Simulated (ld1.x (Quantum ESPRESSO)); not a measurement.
**Pseudopotential generation for osmium: PAW, PBE**

Do these settings give a usable potential? It is generated, then checked for transferability, scattering, ghosts and hardness.

The numbers are computed with ld1.x (Quantum ESPRESSO) 7.5 (PBE, scalar-relativistic, spin-unpolarised reference atom).

## (1) The design

Typed settings, in words:

```json
{
  "element": "osmium (Os, Z = 76)",
  "type": "PAW",
  "frozen core": "[Kr] 4d10 4f14",
  "valence charge": "16",
  "reference configuration": "5s2 5p6 5d6 6s2 6p0",
  "partial waves": "5s (bound): rcut 1.60, rcutus 1.70 bohr; 6s (bound): rcut 1.60, rcutus 1.70 bohr; 5p (bound): rcut 1.95, rcutus 2.05 bohr; 6p (bound, empty): rcut 1.95, rcutus 2.05 bohr; 5d (bound): rcut 1.40, rcutus 1.75 bohr; 5d channel at 4.55 Ry: rcut 1.40, rcutus 1.75 bohr",
  "local potential": "all-electron potential smoothed inside 1.70 bohr (lloc = -1)",
  "core correction": "Bessel-smoothed model core inside 0.95 bohr",
  "augmentation charge": "GAUSS, radius 1.25 bohr"
}
```

The nodes and maxima of the atom's own shells, from an earlier all-electron run, set the scale for the radii.

All-electron outer shells of the reference configuration (PBE, scalar-relativistic, ld1.x):

```csv
shell,level (eV),outermost node (bohr),outermost maximum (bohr)
4d,-272.86,0.21,0.44
5s,-91.55,0.51,0.91
4f,-51.98,–,0.40
5p,-50.84,0.55,1.03
5d,-6.25,0.60,1.36
6s,-6.15,1.20,2.48
6p,-1.27,1.44,3.56
```

## (2) Generation

Input file Os.in:

```
 &input
   title='Os', zed=76., rel=1, dft='PBE', iswitch=3,
   config='[Xe] 4f14 5d6 6s2 6p0',
   nld=3, rlderiv=2.25, eminld=-9.0, emaxld=5.0, deld=0.04
 /
 &inputp
   pseudotype=3, lpaw=.true., tm=.true., lloc=-1, rcloc=1.70,
   nlcc=.true., new_core_ps=.true., rcore=0.95,
   which_augfun='GAUSS', rmatch_augfun=1.25,
   file_pseudopw='Os.UPF', file_wfcaegen='ae.wfc', file_wfcncgen='nc.wfc', file_beta='beta', file_chi='chi', file_wfcusgen='us.wfc'
 /
6
5S  1  0   2.00   0.00  1.60  1.70  0.0
6S  2  0   2.00   0.00  1.60  1.70  0.0
5P  2  1   6.00   0.00  1.95  2.05  0.0
6P  3  1   0.00   0.00  1.95  2.05  0.0
5D  3  2   6.00   0.00  1.40  1.75  0.0
5D  3  2   0.00   4.55  1.40  1.75  0.0
 &test
   configts(1)='5s2 5p6 5d6 6s2 6p0'
 /
```

Launch:

```sh
$ ld1.x < Os.in > Os.out
```

What the program wrote to Os.out (without the banner and most projector matrices):

```text
     Program LD1 v.7.5
     --------------------------- All-electron run ----------------------------

     Os
     scalar relativistic calculation

     atomic number is 76.00
     dft =PBE   lsd =0 sic =0 latt =0  beta=0.20 tr2=1.0E-14
     Exchange-correlation= PBE
                           (   1   4   3   4   0   0   0)
     mesh =1275 r(mesh) =  98.91557 a.u. xmin = -7.00 dx = 0.01250
     1 Ry =  13.60569312 eV, c = 137.03599908

     n l     nl                  e(Ry)          e(Ha)          e(eV)
     1 0     1S 1( 2.00)     -5430.1462     -2715.0731    -73880.9027
     2 0     2S 1( 2.00)      -945.6987      -472.8494    -12866.8869
     2 1     2P 1( 6.00)      -823.3600      -411.6800    -11202.3830
     3 0     3S 1( 2.00)      -220.0785      -110.0393     -2994.3208
     3 1     3P 1( 6.00)      -184.1637       -92.0819     -2505.6750
     4 0     4S 1( 2.00)       -46.4449       -23.2225      -631.9155
     4 1     4P 1( 6.00)       -34.6678       -17.3339      -471.6795
     3 2     3D 1(10.00)      -144.0773       -72.0387     -1960.2717
     5 0     5S 1( 2.00)        -6.7289        -3.3645       -91.5514
     5 1     5P 1( 6.00)        -3.7366        -1.8683       -50.8392
     4 2     4D 1(10.00)       -20.0549       -10.0275      -272.8609
     4 3     4F 1(14.00)        -3.8204        -1.9102       -51.9789
     5 2     5D 1( 6.00)        -0.4597        -0.2299        -6.2549
     6 0     6S 1( 2.00)        -0.4518        -0.2259        -6.1465
     6 1     6P 1( 0.00)        -0.0933        -0.0466        -1.2693

     final scf error:  2.4E-15 reached in  25 iterations

     Etot =  -34507.716204 Ry,  -17253.858102 Ha, -469501.397054 eV

     Ekin =   38256.971299 Ry,   19128.485650 Ha,  520512.611316 eV
     Encl =  -85532.524044 Ry,  -42766.262022 Ha,-1163729.274172 eV
     Eh   =   13444.156886 Ry,    6722.078443 Ha,  182917.072883 eV
     Exc  =    -676.320346 Ry,    -338.160173 Ha,   -9201.807080 eV

     normalization and overlap integrals

     s(1S/1S) =  1.000000  <r> =   0.0177  <r2> =    0.0004  r(max) =   0.0110
     s(2S/2S) =  1.000000  <r> =   0.0749  <r2> =    0.0066  r(max) =   0.0636
     s(2P/2P) =  1.000000  <r> =   0.0673  <r2> =    0.0055  r(max) =   0.0520
     s(3S/3S) =  1.000000  <r> =   0.1939  <r2> =    0.0430  r(max) =   0.1794
     s(3P/3P) =  1.000000  <r> =   0.1945  <r2> =    0.0439  r(max) =   0.1772
     s(4S/4S) =  1.000000  <r> =   0.4318  <r2> =    0.2104  r(max) =   0.4042
     s(4P/4P) =  1.000000  <r> =   0.4594  <r2> =    0.2400  r(max) =   0.4250
     s(3D/3D) =  1.000000  <r> =   0.1762  <r2> =    0.0364  r(max) =   0.1450
     s(5S/5S) =  1.000000  <r> =   1.0059  <r2> =    1.1360  r(max) =   0.9110
     s(5P/5P) =  1.000000  <r> =   1.1696  <r2> =    1.5498  r(max) =   1.0323
     s(4D/4D) =  1.000000  <r> =   0.4890  <r2> =    0.2767  r(max) =   0.4357
     s(4F/4F) =  1.000000  <r> =   0.5565  <r2> =    0.3822  r(max) =   0.4042
     s(5D/5D) =  1.000000  <r> =   1.8168  <r2> =    3.9997  r(max) =   1.3590
     s(6S/6S) =  1.000000  <r> =   2.9803  <r2> =   10.1824  r(max) =   2.4763
     s(6P/6P) =  1.000000  <r> =   4.6965  <r2> =   26.2011  r(max) =   3.5582

     ------------------------ End of All-electron run ------------------------

     --------------------- Generating PAW atomic setup --------------------

      Generating local potential from pseudized AE potential:
      Matching radius rcloc =   1.7000

      Local pseudo, rcloc= 1.681 Estimated cut-off energy=     8.96 Ry

      Computing core charge for nlcc:

       r > 0.96 : true rho core
      Core charge pseudized with two Bessel functions
      Integrated core pseudo-charge :  18.25
      Wfc-us  5S rcutus= 1.681  Estimated cut-off energy=    19.87 Ry
      Wfc-us  6S rcutus= 1.681  Estimated cut-off energy=    40.12 Ry
      Wfc-us  5P rcutus= 2.053  Estimated cut-off energy=    20.75 Ry
      Wfc-us  6P rcutus= 2.053  Estimated cut-off energy=    38.71 Ry
      Wfc-us  5D rcutus= 1.767  Estimated cut-off energy=    36.58 Ry
      Wfc-us  5D rcutus= 1.767  Estimated cut-off energy=    65.17 Ry

     Required augmentation: GAUSS   radius:    1.250000
     Message from routine us2paw:
     GAUSS augmentation functions are ususally harder than BESSEL; use BESSEL instead unless you have discontinuity in local potential

     Estimated PAW energy = -832.637034 Ryd

     The PAW screened D coefficients
     8.49110     5.13004     0.00000     0.00000     0.00000     0.00000
     5.13004     2.46186     0.00000     0.00000     0.00000     0.00000
     0.00000     0.00000    -0.86624     1.20169     0.00000     0.00000
     0.00000     0.00000     1.20169     0.58108     0.00000     0.00000
     0.00000     0.00000     0.00000     0.00000     0.05189     0.23631
     0.00000     0.00000     0.00000     0.00000     0.23631    -0.60694

     The PAW descreened D coefficients (US)
     0.30105    -0.77155     0.00000     0.00000     0.00000     0.00000
    -0.77155    -1.07795     0.00000     0.00000     0.00000     0.00000
     0.00000     0.00000     4.47519    -1.60794     0.00000     0.00000
     0.00000     0.00000    -1.60794    -2.17624     0.00000     0.00000
     0.00000     0.00000     0.00000     0.00000     0.29605    -0.97228
     0.00000     0.00000     0.00000     0.00000    -0.97228    -3.83340

     ------------------- End of pseudopotential generation -------------------

     [... the all-electron block is printed once more ...]


     Computing logarithmic derivative in   2.25474
     Computing logarithmic derivative in   2.25474
     Computing the partial wave expansion
     R is outside the sphere for l=    0 j= 0.00
     R is outside the sphere for l=    0 j= 0.00
     R is outside the sphere for l=    1 j= 0.00
     R is outside the sphere for l=    1 j= 0.00
     R is outside the sphere for l=    2 j= 0.00
     R is outside the sphere for l=    2 j= 0.00

     ---------------------- Testing the pseudopotential ----------------------

     Os
     scalar relativistic calculation

     atomic number is 76.00   valence charge is 16.00
     dft = SLA  PW   PBX  PBC   lsd =0 sic =0 latt =0  beta=0.20 tr2=1.0E-14
     mesh =1275 r(mesh) =  98.91557 xmin = -7.00 dx = 0.01250

     n l     nl             e AE (Ry)        e PS (Ry)    De AE-PS (Ry)
     1 0     5S   1( 2.00)       -6.72891       -6.72881       -0.00010
     2 1     5P   1( 6.00)       -3.73661       -3.73653       -0.00008
     3 2     5D   1( 6.00)       -0.45972       -0.45970       -0.00003
     2 0     6S   1( 2.00)       -0.45176       -0.45175       -0.00001
     3 1     6P   1( 0.00)       -0.09329       -0.09329        0.00000

     eps = 1.2E-15  iter =  9

     Etot =  -34507.716204 Ry,  -17253.858102 Ha, -469501.397054 eV
     Etotps =  -832.637033 Ry,    -416.318516 Ha,  -11328.603951 eV

     Ekin =     326.936891 Ry,     163.468445 Ha,    4448.203004 eV
     Encl =    -632.319220 Ry,    -316.159610 Ha,   -8603.141262 eV
     Ehrt =     149.066111 Ry,      74.533055 Ha,    2028.147757 eV
     Ecxc =    -676.320814 Ry,    -338.160407 Ha,   -9201.813450 eV
     (Ecc =     -55.974112 Ry,     -27.987056 Ha,    -761.566587 eV)

     ---------------------- End of pseudopotential test ----------------------
```

Wall time 3.3 s (1 thread of Neoverse-V2, shared host). (Generation and the later configuration tests together.)

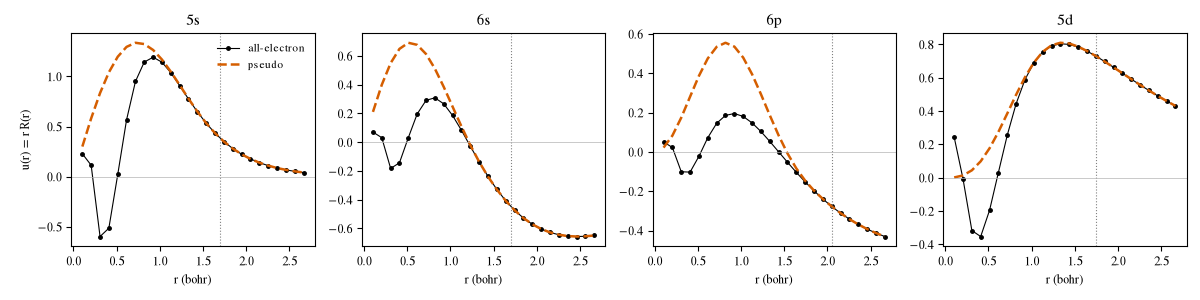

All-electron and pseudo partial waves (5s, 6s, 6p, 5d), with the matching radii dotted. The curves join 26 sampled radii, too few to resolve the innermost nodes.

(Continued in part 2 of 2.)
